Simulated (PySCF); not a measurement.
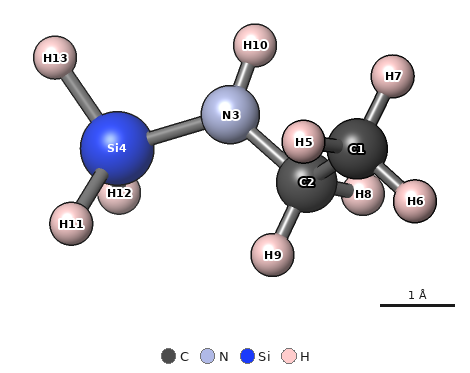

The input geometry of the first run (ball-and-stick view, seen at a tilt; atoms are numbered from 1 in the order of the input). Bond lengths as drawn: C–C 1.52 Å, C–H 1.10 to 1.11 Å, C–N 1.45 Å, H–N 1.01 Å, H–Si 1.49 to 1.50 Å and N–Si 1.73 Å.

## What a change does: NMR shielding calculation on C2H9NSi

System: C2H9NSi, SMILES CCN[SiH3].
Method of the first run: GIAO PBE0/6-31G* NMR shielding, non-relativistic, gas phase (PySCF 2.14.0).

The geometry comes from this level: PBE0-D3(BJ)/def2-SVP. Text and figures count atoms from 1; the logs count them from 0 in places.

**The input, the first run**
```
{"job": {"kind": "nmr", "xc": "PBE0", "basis": "6-31G*", "pop": true}, "charge": 0, "multiplicity": 1}
C      1.903362     0.169730     0.352095
C      0.582847    -0.575020     0.252304
N     -0.371232     0.104631    -0.595461
Si    -2.063022     0.252929    -0.275642
H      1.747603     1.182742     0.752401
H      2.614185    -0.362181     1.003488
H      2.372756     0.270547    -0.640368
H      0.771726    -1.614918    -0.084447
H      0.140810    -0.667962     1.259589
H     -0.055063     0.227308    -1.551440
H     -2.251468     0.747540     1.124006
H     -2.866963    -1.012587    -0.394315
H     -2.617447     1.231397    -1.259504
```

The first line tells a small driver script what to run in PySCF; the rest is the geometry in Å.

Launched with:
```bash
OMP_NUM_THREADS=1 python <driver script> task.json out
```

Hardware: 1 CPU thread, shared host.

**Output (the first run)**
```
coarse grid: 10440 points
cycle   1  E = -425.5683861490  dE =  6.515e-02  |g| = 3.947e-01  |ddm| = 2.939e+00
cycle   2  E = -425.5441250609  dE =  2.426e-02  |g| = 5.109e-01  |ddm| = 8.455e-01
cycle   3  E = -425.6059024865  dE = -6.178e-02  |g| = 5.377e-02  |ddm| = 5.151e-01
cycle   4  E = -425.6064780072  dE = -5.755e-04  |g| = 2.140e-02  |ddm| = 6.337e-02
cycle   5  E = -425.6065881202  dE = -1.101e-04  |g| = 3.032e-03  |ddm| = 1.967e-02
cycle   6  E = -425.6065902796  dE = -2.159e-06  |g| = 7.028e-04  |ddm| = 3.427e-03
final grid: 93688 points
cycle   7  E = -425.5636018384  dE = -1.360e-05  |g| = 7.043e-03  |ddm| = 1.477e-02
cycle   8  E = -425.5635939701  dE =  7.868e-06  |g| = 9.148e-03  |ddm| = 1.511e-02
cycle   9  E = -425.5636146062  dE = -2.064e-05  |g| = 7.264e-04  |ddm| = 8.527e-03
cycle  10  E = -425.5636147241  dE = -1.180e-07  |g| = 1.410e-04  |ddm| = 7.007e-04
cycle  11  E = -425.5636147284  dE = -4.227e-09  |g| = 2.277e-05  |ddm| = 1.201e-04
cycle  12  E = -425.5636147285  dE = -1.197e-10  |g| = 7.026e-06  |ddm| = 3.286e-05
converged SCF energy = -425.5636147285

GIAO shielding tensors (ppm)
atom      isotropic    diamagn.    paramagn.     s11        s22        s33       span
  0 C      173.444     247.395     -73.951    157.654    169.805    192.873     35.219
  1 C      154.424     240.925     -86.502    134.756    148.304    180.210     45.454
  2 N      248.080     318.569     -70.489    215.834    242.433    285.974     70.140
  3 Si     445.124     881.253    -436.130    405.052    420.562    509.757    104.706
  4 H       30.762      29.428       1.334     27.391     29.326     35.570      8.179
  5 H       31.017      29.072       1.944     27.065     28.473     37.512     10.447
  6 H       31.163      29.697       1.466     27.705     29.701     36.081      8.376
  7 H       28.970      29.316      -0.346     23.355     28.890     34.664     11.309
  8 H       29.402      30.341      -0.939     24.285     30.227     33.694      9.409
  9 H       32.860      31.127       1.733     23.866     32.043     42.672     18.806
 10 H       27.083      29.628      -2.545     23.537     25.961     31.750      8.213
 11 H       27.028      28.774      -1.746     23.257     25.235     32.593      9.336
 12 H       27.090      28.918      -1.827     23.829     25.343     32.099      8.269
```

The input of the second run differs as follows (lines with − go, lines with + come):
```diff
-"basis": "6-31G*"
+"basis": "6-31G"
```

Predict how the results change.

The total energy of the second run is 46.0 kcal/mol higher, which measures the change of settings and not a stability. The HOMO goes from −6.47 to −6.27 eV. The dipole moment goes from 1.22 to 1.05 D. Of all shieldings, the largest change is that of Si4, by +28.1 ppm. The number of SCF iterations is the same. The basis functions go from 78 to 58.

**Output (the second run)**
```
coarse grid: 10440 points
cycle   1  E = -425.4948696305  dE =  1.348e-01  |g| = 3.904e-01  |ddm| = 2.994e+00
cycle   2  E = -425.4659023150  dE =  2.897e-02  |g| = 5.252e-01  |ddm| = 9.374e-01
cycle   3  E = -425.5322807961  dE = -6.638e-02  |g| = 5.104e-02  |ddm| = 5.860e-01
cycle   4  E = -425.5328511286  dE = -5.703e-04  |g| = 1.846e-02  |ddm| = 6.856e-02
cycle   5  E = -425.5329367479  dE = -8.562e-05  |g| = 1.692e-03  |ddm| = 1.789e-02
cycle   6  E = -425.5329377770  dE = -1.029e-06  |g| = 4.669e-04  |ddm| = 3.557e-03
final grid: 93688 points
cycle   7  E = -425.4902200041  dE = -8.045e-06  |g| = 6.539e-03  |ddm| = 1.399e-02
cycle   8  E = -425.4902128820  dE =  7.122e-06  |g| = 8.528e-03  |ddm| = 1.538e-02
cycle   9  E = -425.4902309942  dE = -1.811e-05  |g| = 7.659e-04  |ddm| = 8.898e-03
cycle  10  E = -425.4902311313  dE = -1.371e-07  |g| = 6.776e-05  |ddm| = 7.399e-04
cycle  11  E = -425.4902311324  dE = -1.156e-09  |g| = 1.604e-05  |ddm| = 1.051e-04
cycle  12  E = -425.4902311325  dE = -9.254e-11  |g| = 2.778e-06  |ddm| = 3.204e-05
converged SCF energy = -425.4902311325

GIAO shielding tensors (ppm)
atom      isotropic    diamagn.    paramagn.     s11        s22        s33       span
  0 C      177.721     245.835     -68.114    160.711    173.798    198.655     37.945
  1 C      158.908     238.375     -79.467    138.632    150.732    187.359     48.727
  2 N      259.627     324.409     -64.782    222.268    246.979    309.634     87.366
  3 Si     473.231     880.195    -406.964    430.050    445.226    544.417    114.367
  4 H       31.085      29.003       2.082     27.285     29.689     36.281      8.996
  5 H       31.509      29.258       2.250     27.217     28.700     38.609     11.392
  6 H       31.568      29.658       1.910     27.868     29.976     36.861      8.993
  7 H       29.620      29.259       0.361     23.737     29.257     35.866     12.129
  8 H       30.095      29.618       0.476     24.408     30.978     34.897     10.489
  9 H       34.176      32.925       1.251     23.927     32.716     45.886     21.959
 10 H       27.971      28.860      -0.889     23.761     26.755     33.399      9.638
 11 H       27.765      28.308      -0.543     23.363     25.742     34.190     10.827
 12 H       28.009      28.901      -0.892     23.973     26.137     33.917      9.944
```

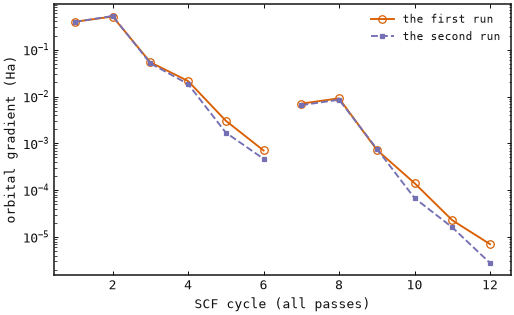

Convergence of the two runs: orbital gradient against the SCF cycle. A break in a curve parts two SCF passes (coarse and final grid). The first run takes 12 cycles in all, and the second run takes 12.

**The two runs side by side**

| quantity | the first run | the second run |
| --- | --- | --- |
| outcome | converged | converged |
| total energy (hartree) | −425.563615 | −425.490231 |
| HOMO (eV) | −6.47 | −6.27 |
| LUMO (eV) | 1.07 | 1.09 |
| dipole moment (D) | 1.22 | 1.05 |
| shielding of C1 (ppm) | 173.4 | 177.7 |
| shielding of C2 (ppm) | 154.4 | 158.9 |
| shielding of N3 (ppm) | 248.1 | 259.6 |
| shielding of Si4 (ppm) | 445.1 | 473.2 |
| shielding of H10 (ppm) | 32.9 | 34.2 |
| shielding of H11 (ppm) | 27.1 | 28.0 |
| shielding of H13 (ppm) | 27.1 | 28.0 |
| SCF iterations | 12 | 12 |
| basis functions | 78 | 58 |
| wall time (shared host) | 5.4 s | 4.4 s |

Hardware for the timed runs behind this: one thread of Arm Neoverse V1. The machines were shared with other jobs.
